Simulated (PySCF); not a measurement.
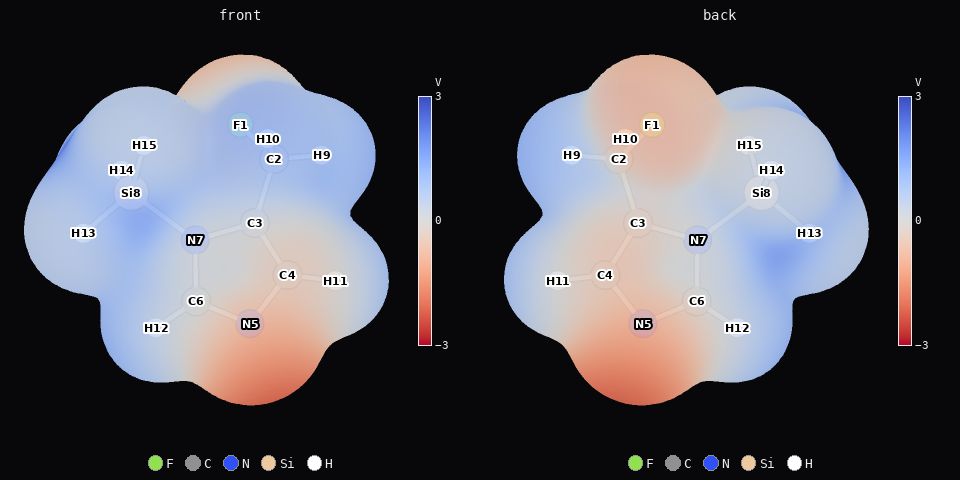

*C4H7FN2Si (SMILES FCc1cncn1[SiH3]). The electrostatic potential painted on the density surface at 0.002 e/bohr³, seen from the front and from behind; the colour scale runs from red (negative) to blue (positive).*

Geometry: GFN2-xTB.

Computed with PySCF 2.14.0, CAM-B3LYP/def2-SVPD, SCF density, gas phase.

```
atom    x (Å)    y (Å)    z (Å)
   F  -0.9114  -2.0965  -0.4985
   C  -1.3453  -1.1748   0.4354
   C  -0.8058   0.1752   0.1425
   C  -1.4283   1.3876   0.0691
   N  -0.5122   2.3611  -0.1909
   C   0.6269   1.7475  -0.2804
   N   0.5344   0.4029  -0.0816
  Si   1.8139  -0.7913  -0.2642
   H  -2.4383  -1.1673   0.4020
   H  -1.0017  -1.5485   1.4082
   H  -2.4665   1.6226   0.1915
   H   1.5632   2.2259  -0.4851
   H   3.0312   0.0121  -0.1801
   H   1.6455  -1.4423  -1.5572
   H   1.6900  -1.7063   0.8675
```

### Which sites attract a positive test charge, and which a negative one?

A positive charge is drawn to the negative regions and a negative charge to the positive ones. The most negative region (about −2.0 V) lies over N5, the most positive (about +1.9 V) over Si8. N5 is a likely acceptor of a hydrogen bond.

### How polar is the molecule by this calculation?

Its dipole moment is 2.64 D.

Run time: the TDDFT CAM-B3LYP/def2-SVPD run behind this (15 atoms in its input) took 87 s (wall time) on one thread of Arm Neoverse V1, with a peak memory of 1 GiB. The host was shared with other jobs.
